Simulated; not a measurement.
# NaB+ (doublet): trial inputs and their diagnosis at distance B1–Na2 = 2.860 Å

2 inputs are run for NaB+ (doublet) as typed; the log has to tell whether the result can be used and what must change.

Computed with an electronic-structure code, Gaussian basis. Level: the settings change from run to run.

## Step 1: The system

The geometry derives from a PBE0/def2-TZVP stationary point (not a proven minimum). One bond is set to the value named and the two fragments are kept rigid. Outer-core shells of the metal stay frozen.

2 atoms, charge 1, spin multiplicity 2.

Atoms are counted from 1 here; the program's logs count them from 0.

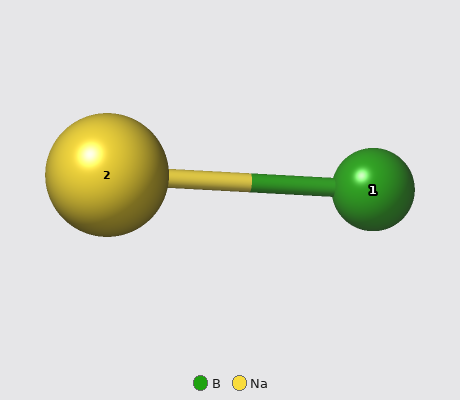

The geometry (boron green, sodium yellow); atoms are numbered from 1 in the order of the file.

## Step 2: Try 1

The input, in.yaml:

```yaml
crystal:
  periodic: [false, false, false]
  atoms:
    - {symbol: B, position_ang: [0.000000, 0.000000, 0.000000]}
    - {symbol: Na, position_ang: [0.000000, 0.000000, 2.860400]}
basis:
  gaussian: {orbitals: def2-SVP}
total_charge: 1
correlation: {active_space: {window: {electrons: 3, orbitals: 3}}}
magnetization: {spin_polarized: true, initial_magnetization: 1}
```

Started as:

```sh
dft run in.yaml --threads 1 --pin off --events-out ev --progress --plain --max-ram 2393MiB
```

The log of the run:

```text
Error: invalid value for `correlation.active_space`: it starts from restricted Hartree–Fock orbitals; set hamiltonian.xc: hf without magnetization.spin_polarized
```

Run time: 0.03 s. Hardware: 1 thread of Arm Neoverse V1, shared host.

**Diagnosis.** The run was refused. An active space is asked on unrestricted orbitals. To mend it, drop spin_polarized: true.

## Step 3: Try 2

The input, in.yaml:

```yaml
crystal:
  periodic: [false, false, false]
  atoms:
    - {symbol: B, position_ang: [0.000000, 0.000000, 0.000000]}
    - {symbol: Na, position_ang: [0.000000, 0.000000, 2.860400]}
basis:
  gaussian: {orbitals: def2-SVP}
total_charge: 1
magnetization: {spin_polarized: false, initial_magnetization: 1}
correlation: {method: fic_mrcisd_q, electrons: outside_noble_gas, active_space: {window: {electrons: 3, orbitals: 3}, states: [{multiplicity: 2, weights: [1, 1]}], root: 2}}
```

Launched as before.

The log of the run:

```text
Error: the active space averages no state 2, counted from zero
```

It took 0.03 s on 1 thread of Arm Neoverse V1, shared host.

Diagnosis: The run was refused. The root asked for lies beyond the states averaged. Fix: average more states or name a lower root.

## Step 4: Summary

```csv
try,level,ended,cause,time
1,"CASSCF(3,3)/def2-SVP",refused,an active space is asked on unrestricted orbitals,0.03 s
2,"MRCISD+Q(3,3)/def2-SVP",refused,the root asked for lies beyond the states averaged,0.03 s
```

2 refused.
